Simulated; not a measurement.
# Single-point calculation, with input and output: Al₆Co₅Ni (part 1 of 3)

Al₆Co₅Ni (P4/mmm, 12 atoms in the cell), computed with DFT, LDA, plane waves, PAW, spin-polarised.

The structure was made by a generator, so it may or may not be a known phase. Figures and captions count atoms from 1; the log counts them from 0 in places.

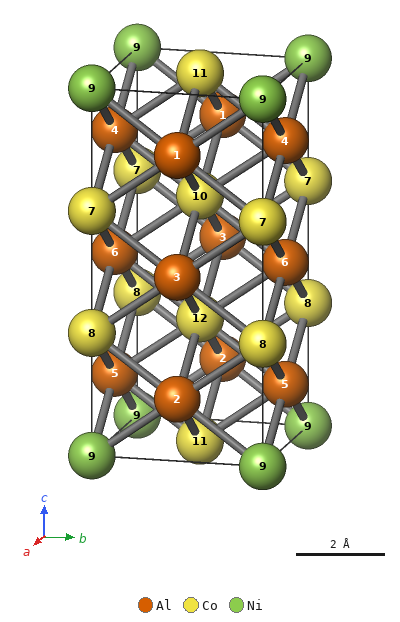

Fig. 1: The input geometry (ball-and-stick view of the cell of the calculation, seen slightly off an axis; atoms are numbered from 1 in the order of the input). An atom can appear more than once, as a periodic image. Near neighbours in the periodic cell (some may lie outside the picture): Al has 6 Co at 2.47 to 2.49 Å and 2 Ni at 2.49 Å; Al has 8 Co at 2.47 to 2.48 Å; Co has 8 Al at 2.47 to 2.49 Å; Ni has 8 Al at 2.49 Å.

## Summary

```tsv
quantity	value
outcome	converged
space group (tolerance 0.01 Å)	P4/mmm (123)
electrons treated	121
free energy	−34172.1991 eV
Fermi energy	13.974 eV
gap on the k-point mesh	none (metallic)
net moment of the cell	0.00 μB
integrated absolute moment	0.00 μB
pressure	−11.15 GPa
largest force (length of the vector)	0.025 eV/Å
hardware	4 threads of Intel Xeon (Granite Rapids), 176 GiB of memory available, shared host
wall time	67 s (CPU time 4.3 min)
peak memory	1 GiB
```

## Remarks

Settings chosen away from the usual ones: scf.eigensolver.kind set to davidson; kpoints.mp_grid.grid set to [8, 8, 5] (from [10, 10, 6]); basis.ecutrho_ratio set to 4. These settings are looser than, or depart from, a standard set-up, so the numbers are not reference values for this system. Warnings of the run: some starting moments were not kept.

## Input
```yaml
crystal:
  lattice:
    - [4.0334927, 0.0, 0.0]
    - [0.0, 4.0334927, 0.0]
    - [0.0, 0.0, 8.6330654]
  atoms:
    - { symbol: Al, position: [0.0, 0.5, 0.831681] }
    - { symbol: Al, position: [0.0, 0.5, 0.168319] }
    - { symbol: Al, position: [0.0, 0.5, 0.5] }
    - { symbol: Al, position: [0.5, 0.0, 0.831681] }
    - { symbol: Al, position: [0.5, 0.0, 0.168319] }
    - { symbol: Al, position: [0.5, 0.0, 0.5] }
    - { symbol: Co, position: [0.0, 0.0, 0.666079] }
    - { symbol: Co, position: [0.0, 0.0, 0.333921] }
    - { symbol: Ni, position: [0.0, 0.0, 0.0], spin: 0.12 }
    - { symbol: Co, position: [0.5, 0.5, 0.667112], spin: 0.2 }
    - { symbol: Co, position: [0.5, 0.5, 0.0], spin: 0.42 }
    - { symbol: Co, position: [0.5, 0.5, 0.332888], spin: 0.2 }
basis:
  ecutwfc: 420
  ecutrho_ratio: 4
kpoints:
  mp_grid: { grid: [8, 8, 5] }
hamiltonian:
  xc: lda
scf:
  occupations: { method: gaussian, width: 0.1 }
  eigensolver: { kind: davidson }
output:
  forces: true
  eigenvalues: true
  stress: true
magnetization:
  spin_polarized: true
```

Launch command:
```bash
dft run input.yaml --threads 4 --pin off --max-ram 8192MiB --backend cpu --events-out ev --progress --plain --runs-dir out
```

## What the program printed
```
Engine: dft, x86_64-unknown-linux-gnu
Pseudopotentials: kind: paw
Pseudopotential: Al, paw, valence charge 3, recommended cutoff 420 eV (normal), Al.paw
Pseudopotential: Co, paw, valence charge 17, recommended cutoff 420 eV (normal), Co.paw
Pseudopotential: Ni, paw, valence charge 18, recommended cutoff 420 eV (normal), Ni.paw
Functional definition: SPW92
  exchange = slater_x
  correlation = pw_c
Crystal: 12 atoms, lattice volume = 140.452 Å³
Basis set: ecut = 420 eV, 2749 PW (Γ)
Bands: 74, of which v1, the nominal top of the filled ones, is band 61 counted from 1 (60 counted from 0)
Symmetry: 16 space group operations
Space group: P4/mmm (ITA 123), of the structure as read, at distance tolerance 5.2e-5 Å
Magnetic group: BNS 123.339 (UNI 999), of the structure as read, at distance tolerance 5.2e-5 Å
k-points: 45 of 320
Non-local potential: Al, projectors of the file, l = 0: 2, l = 1: 2, l = 2: 1
Non-local potential: Co, projectors of the file, l = 0: 3, l = 1: 2, l = 2: 3, l = 3: 1
Non-local potential: Ni, projectors of the file, l = 0: 3, l = 1: 2, l = 2: 3, l = 3: 1
PAW form: soft (Blöchl's): semilocal exchange-correlation on the pseudo side does not see the compensation charge
PAW frozen core: Al, regenerated for the run's functional, and the local potential with it (the file was generated under x = pbe(κ = 0.804, μ = 0.2195149727645171), c = pbe(β = 0.06672455060314922))
PAW frozen core: Co, regenerated for the run's functional, and the local potential with it (the file was generated under x = pbe(κ = 0.804, μ = 0.2195149727645171), c = pbe(β = 0.06672455060314922))
PAW frozen core: Ni, regenerated for the run's functional, and the local potential with it (the file was generated under x = pbe(κ = 0.804, μ = 0.2195149727645171), c = pbe(β = 0.06672455060314922))
PAW one-centre angular grid: Al, 110 points (default); XC on 64 Gauss nodes
PAW one-centre angular grid: Co, 590 points (default); XC on 64 Gauss nodes
PAW one-centre angular grid: Ni, 590 points (default); XC on 64 Gauss nodes
Initial density: superposition of atomic densities (chi_scale 0.1, normalization cell)
Starting moments: Σ|m| = 0.94 μB on 4 of 12 sites
Initial wavefunctions: pseudopotential atomic-orbital guess
Functional: x = slater, c = lda
iter 1 solved again at ethr=4.59e-3 eV; its pass at ethr=1.00e-1 eV (dr2=5.55e0 eV) is discarded
SCF iter   1: F=—  HF=-34163.797884 eV  |F-HF|=—  |Δ(HF+E_count)|=         —  Δρ=4.72e-2 (↑4.17e-2 ↓4.72e-2)  dr2=5.07e0  dr2_m=1.53e-1  M=0.881 μB ∫|m|=1.035 μB  β_m=0.30  ethr=4.59e-3  ⟨swp⟩=3.0  Hψ=33519  notcnv=0
Mixer restart at iter 1: flushing history
preconditioner: auto → Kerker (q_TF=auto, 2.661 Å⁻¹)  [metal: Δε(μ)=0.002 eV  Ē_g=5.733 eV  σ=0.100 eV  W_gap=0.01  n_scr=46 (ndim 8)  ℏωp=26.8 eV  f_vac=0.000  D(μ)=7.39/eV (n_scr^D=56)]
spin=Collinear: Kerker preconditioning applied to the charge; magnetization (m = ρ↑ − ρ↓) channel mixes plain (no charge-response kernel on spin).
SCF iter   2: F=—  HF=-34162.983263 eV  |F-HF|=—  |Δ(HF+E_count)|=   8.15e-1  Δρ=2.03e-2 (↑1.75e-2 ↓2.03e-2)  dr2=1.63e0  dr2_m=1.73e-2  M=0.684 μB ∫|m|=0.832 μB  β_m=0.32  ethr=4.19e-3  ⟨swp⟩=3.0  Hψ=14574  notcnv=0
SCF iter   3: F=—  HF=-34166.496381 eV  |F-HF|=—  |Δ(HF+E_count)|=    3.51e0  Δρ=1.83e-2 (↑1.46e-2 ↓1.83e-2)  dr2=1.77e0  dr2_m=1.60e-2  M=0.626 μB ∫|m|=0.759 μB  β_m=0.45  ethr=1.35e-3  ⟨swp⟩=2.6  Hψ=13406  notcnv=0  defer=6
SCF iter   4: F=—  HF=-34170.688993 eV  |F-HF|=—  |Δ(HF+E_count)|=    4.19e0  Δρ=2.24e-2 (↑1.53e-2 ↓2.24e-2)  dr2=1.80e0  dr2_m=5.81e-2  M=0.410 μB ∫|m|=0.517 μB  β_m=0.38  ethr=1.35e-3  ⟨swp⟩=3.9  Hψ=15600  notcnv=0  defer=5
SCF iter   5: F=—  HF=-34172.000032 eV  |F-HF|=—  |Δ(HF+E_count)|=    1.31e0  Δρ=8.84e-3 (↑8.71e-3 ↓8.84e-3)  dr2=5.20e-1  dr2_m=1.75e-2  M=0.385 μB ∫|m|=0.473 μB  β_m=0.50  ethr=1.35e-3  ⟨swp⟩=4.1  Hψ=16536  notcnv=0  defer=4
SCF iter   6: F=—  HF=-34172.038710 eV  |F-HF|=—  |Δ(HF+E_count)|=   3.87e-2  Δρ=9.39e-3 (↑9.39e-3 ↓6.40e-3)  dr2=1.52e-1  dr2_m=4.20e-3  M=0.209 μB ∫|m|=0.269 μB  β_m=0.75  ethr=4.30e-4  ⟨swp⟩=4.4  Hψ=20086  notcnv=0  defer=16
SCF iter   7: F=—  HF=-34172.175515 eV  |F-HF|=—  |Δ(HF+E_count)|=   1.37e-1  Δρ=6.14e-3 (↑6.14e-3 ↓3.80e-3)  dr2=7.88e-2  dr2_m=3.32e-3  M=0.183 μB ∫|m|=0.231 μB  β_m=0.69  ethr=1.25e-4  ⟨swp⟩=3.1  Hψ=15001  notcnv=0  defer=4
SCF iter   8: F=—  HF=-34172.195491 eV  |F-HF|=—  |Δ(HF+E_count)|=   2.00e-2  Δρ=2.47e-3 (↑2.47e-3 ↓2.24e-3)  dr2=1.54e-2  dr2_m=2.45e-3  M=0.174 μB ∫|m|=0.216 μB  β_m=0.56  ethr=6.52e-5  ⟨swp⟩=4.0  Hψ=14917  notcnv=0  defer=4
SCF iter   9: F=—  HF=-34172.197686 eV  |F-HF|=—  |Δ(HF+E_count)|=   2.20e-3  Δρ=1.38e-3 (↑1.38e-3 ↓1.15e-3)  dr2=1.66e-3  dr2_m=1.70e-3  M=0.166 μB ∫|m|=0.206 μB  β_m=0.78  ethr=1.27e-5  ⟨swp⟩=3.2  Hψ=13654  notcnv=0  defer=1
SCF iter  10: F=—  HF=-34172.198494 eV  |F-HF|=—  |Δ(HF+E_count)|=   8.08e-4  Δρ=1.25e-3 (↑1.25e-3 ↓5.56e-4)  dr2=1.33e-3  dr2_m=8.62e-4  M=0.129 μB ∫|m|=0.160 μB  β_m=0.89  ethr=1.38e-6  ⟨swp⟩=4.0  Hψ=15493  notcnv=0  defer=1
SCF iter  11: F=—  HF=-34172.199486 eV  |F-HF|=—  |Δ(HF+E_count)|=   9.92e-4  Δρ=1.06e-3 (↑7.79e-4 ↓1.06e-3)  dr2=2.65e-3  dr2_m=8.36e-5  M=0.084 μB ∫|m|=0.103 μB  β_m=0.80  ethr=1.10e-6  ⟨swp⟩=4.6  Hψ=18461  notcnv=0  defer=1
SCF iter  12: F=—  HF=-34172.198987 eV  |F-HF|=—  |Δ(HF+E_count)|=   4.99e-4  Δρ=6.98e-4 (↑5.58e-4 ↓6.98e-4)  dr2=1.37e-3  dr2_m=5.46e-5  M=0.056 μB ∫|m|=0.069 μB  β_m=0.71  ethr=1.10e-6  ⟨swp⟩=4.3  Hψ=17175  notcnv=0
SCF iter  13: F=—  HF=-34172.199296 eV  |F-HF|=—  |Δ(HF+E_count)|=   3.09e-4  Δρ=7.53e-4 (↑7.53e-4 ↓5.63e-4)  dr2=1.43e-3  dr2_m=3.02e-5  M=0.053 μB ∫|m|=0.065 μB  β_m=0.52  ethr=1.10e-6  ⟨swp⟩=4.0  Hψ=17525  notcnv=0
iter 14 solved again at ethr=4.39e-8 eV; its pass at ethr=1.10e-6 eV (dr2=5.31e-5 eV) is discarded
SCF iter  14: F=—  HF=-34172.199015 eV  |F-HF|=—  |Δ(HF+E_count)|=   2.81e-4  Δρ=1.92e-4 (↑1.92e-4 ↓9.25e-5)  dr2=5.19e-5  dr2_m=1.24e-5  M=0.043 μB ∫|m|=0.053 μB  β_m=0.76  ethr=4.39e-8  ⟨swp⟩=3.9  Hψ=28302  notcnv=0
SCF iter  15: F=—  HF=-34172.199024 eV  |F-HF|=—  |Δ(HF+E_count)|=   9.59e-6  Δρ=3.11e-4 (↑1.09e-4 ↓3.11e-4)  dr2=1.27e-4  dr2_m=2.93e-5  M=0.025 μB ∫|m|=0.031 μB  β_m=0.48  ethr=4.29e-8  ⟨swp⟩=4.0  Hψ=16218  notcnv=0  recentre
SCF iter  16: F=-34172.198992 eV  HF=-34172.199005 eV  |F-HF|=1.27e-5  |Δ(HF+E_count)|=   1.98e-5  Δρ=2.52e-4 (↑1.03e-4 ↓2.52e-4)  dr2=9.84e-5  dr2_m=2.16e-5  M=0.020 μB ∫|m|=0.025 μB  β_m=0.81  ethr=4.29e-8  ⟨swp⟩=3.0  Hψ=12984  notcnv=0
SCF iter  17: F=-34172.198898 eV  HF=-34172.199053 eV  |F-HF|=1.55e-4  |Δ(HF+E_count)|=   4.87e-5  Δρ=2.39e-4 (↑2.39e-4 ↓2.07e-4)  dr2=2.16e-4  dr2_m=8.34e-7  M=-0.006 μB ∫|m|=0.007 μB  β_m=0.97  ethr=4.29e-8  ⟨swp⟩=4.0  Hψ=15186  notcnv=0
SCF iter  18: F=-34172.199045 eV  HF=-34172.199055 eV  |F-HF|=1.05e-5  |Δ(HF+E_count)|=   2.04e-6  Δρ=6.67e-5 (↑6.67e-5 ↓5.30e-5)  dr2=1.28e-5  dr2_m=6.71e-7  M=0.011 μB ∫|m|=0.013 μB  β_m=0.98  ethr=4.29e-8  ⟨swp⟩=4.4  Hψ=16933  notcnv=0
SCF iter  19: F=-34172.199055 eV  HF=-34172.199056 eV  |F-HF|=7.45e-7  |Δ(HF+E_count)|=   6.71e-8  Δρ=2.40e-5 (↑2.40e-5 ↓8.27e-6)  dr2=8.36e-7  dr2_m=1.54e-7  M=0.002 μB ∫|m|=0.003 μB  β_m=0.99  ethr=1.06e-8  ⟨swp⟩=3.7  Hψ=13884  notcnv=0
SCF iter  20: F=-34172.199055 eV  HF=-34172.199056 eV  |F-HF|=1.20e-6  |Δ(HF+E_count)|=   1.56e-7  Δρ=1.98e-5 (↑1.73e-5 ↓1.98e-5)  dr2=1.40e-6  dr2_m=6.69e-8  M=-0.000 μB ∫|m|=0.001 μB  β_m=0.99  ethr=6.91e-10  ⟨swp⟩=4.3  Hψ=17782  notcnv=0
SCF iter  21: F=-34172.199055 eV  HF=-34172.199056 eV  |F-HF|=2.56e-7  |Δ(HF+E_count)|=   4.85e-8  Δρ=1.49e-5 (↑9.17e-6 ↓1.49e-5)  dr2=2.80e-7  dr2_m=1.35e-7  M=-0.001 μB ∫|m|=0.001 μB  β_m=1.00  ethr=6.91e-10  ⟨swp⟩=3.6  Hψ=13591  notcnv=0
SCF iter  22: F=-34172.199055 eV  HF=-34172.199056 eV  |F-HF|=2.08e-7  |Δ(HF+E_count)|=   3.16e-9  Δρ=7.74e-6 (↑7.29e-6 ↓7.74e-6)  dr2=2.25e-7  dr2_m=1.13e-9  M=-0.000 μB ∫|m|=0.000 μB  β_m=0.74  ethr=2.31e-10  ⟨swp⟩=3.7  Hψ=15334  notcnv=0
SCF iter  23: F=-34172.199056 eV  HF=-34172.199056 eV  |F-HF|=2.44e-8  |Δ(HF+E_count)|=   1.60e-8  Δρ=2.94e-6 (↑2.63e-6 ↓2.94e-6)  dr2=3.04e-8  dr2_m=1.05e-10  M=0.000 μB ∫|m|=0.000 μB  β_m=0.69  ethr=1.86e-10  ⟨swp⟩=3.3  Hψ=13604  notcnv=0
SCF iter  24: F=-34172.199056 eV  HF=-34172.199056 eV  |F-HF|=1.84e-8  |Δ(HF+E_count)|=   2.49e-9  Δρ=2.88e-6 (↑2.88e-6 ↓2.25e-6)  dr2=2.19e-8  dr2_m=3.91e-10  M=0.000 μB ∫|m|=0.000 μB  β_m=0.58  ethr=2.51e-11  ⟨swp⟩=4.3  Hψ=16695  notcnv=0
SCF iter  25: F=-34172.199056 eV  HF=-34172.199056 eV  |F-HF|=1.82e-9  |Δ(HF+E_count)|=   1.62e-9  Δρ=1.13e-6 (↑1.13e-6 ↓7.47e-7)  dr2=3.06e-9  dr2_m=5.63e-11  M=0.000 μB ∫|m|=0.000 μB  β_m=0.77  ethr=1.81e-11  ⟨swp⟩=3.2  Hψ=12873  notcnv=0
SCF iter  26: F=-34172.199056 eV  HF=-34172.199056 eV  |F-HF|=9.31e-9  |Δ(HF+E_count)|=  6.55e-10  Δρ=1.37e-6 (↑1.37e-6 ↓1.30e-6)  dr2=1.02e-8  dr2_m=1.37e-11  M=-0.000 μB ∫|m|=0.000 μB  ethr=3.31e-12 (applied; sched 2.53e-12)  ⟨swp⟩=3.7  Hψ=14421  notcnv=0
SCF 1 converged in 26 iterations: F = -34172.199056 eV  dr2 = 1.02e-8
  Residual-converged pass: ⟨swp⟩=2.0  Hψ=7835  notcnv=0  max |occ|·‖R‖ = 6.6e-6 eV (tolerance 6.7e-6 eV)  dr2=1.03e-8  dr2_m=1.38e-11  dr2_onsite=1.48e-9  max |Δocc| = 6.2e-11
  greatest PAW one-centre occupation: 1.002 electrons in one spin orbital (limit 2), on the Ni atom at site 8 (counted from 0), in its partial waves of l = 1
Starting moments: Σ|m| = 17 μB on 6 of 12 sites
iter 1 solved again at ethr=5.68e-3 eV; its pass at ethr=1.00e-1 eV (dr2=6.87e0 eV) is discarded
```
